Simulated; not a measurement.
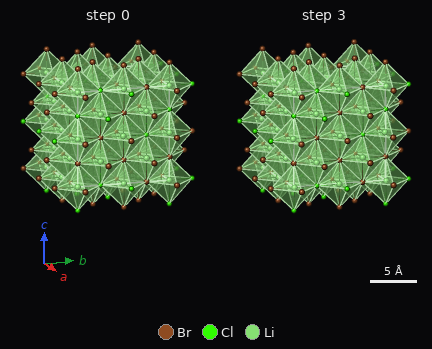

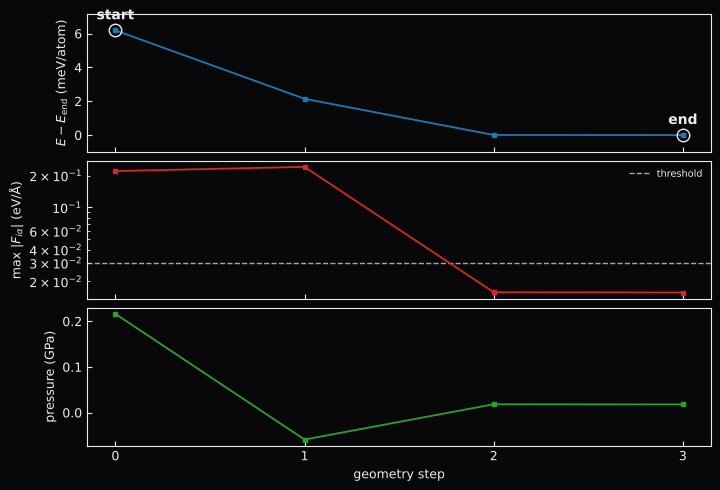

First and last geometry of a relaxation of solid Br$_{24}$Cl$_{8}$Li$_{32}$ (a generated structure, set up in P1), with the history of the run. A polyhedral model of the cell of the calculation, seen slightly off an axis.

These are results of DFT, PBEsol, PAW, plane waves, not measurements. Settings: plane-wave cutoff 420 eV; k-point mesh 1 × 1 × 1; mesh shifted by (0.25, 0.25, 0.25); no spin polarisation; cell relaxed at fixed shape; force threshold 0.03 eV/Å; at most 80 steps.

> Read the history and describe the run.

It converged. The largest moves relative to the cell, 0.15 Å, are those of Li atoms. By element the largest moves are Li 0.15 Å, Br 0.09 Å, Cl 0.08 Å. The volume changes by +0.3 %, with a = b = c 10.650 → 10.661 Å (+0.1 %). Near-neighbour distances that change, for instance: Br–Li 2.615 → 2.777 Å, Cl–Li 2.707 → 2.564 Å, Br–Li 2.605 → 2.748 Å, Cl–Li 2.718 → 2.578 Å. Among the angles between lasting bonds that change: Li–Br–Li 91.7° → 86.3°, Li–Br–Li 91.0° → 86.1°, Li–Br–Li 88.3° → 93.2°. The space group stays P1 (No. 1). After 3 geometry steps the energy has fallen by 6.2 meV per atom. Largest force component: 0.22 eV/Å at the start, 0.016 eV/Å at the end. The pressure goes from 0.22 to 0.02 GPa. Cost: 38 s on 7 threads of Arm Neoverse-V2, peak memory 1.9 GiB.
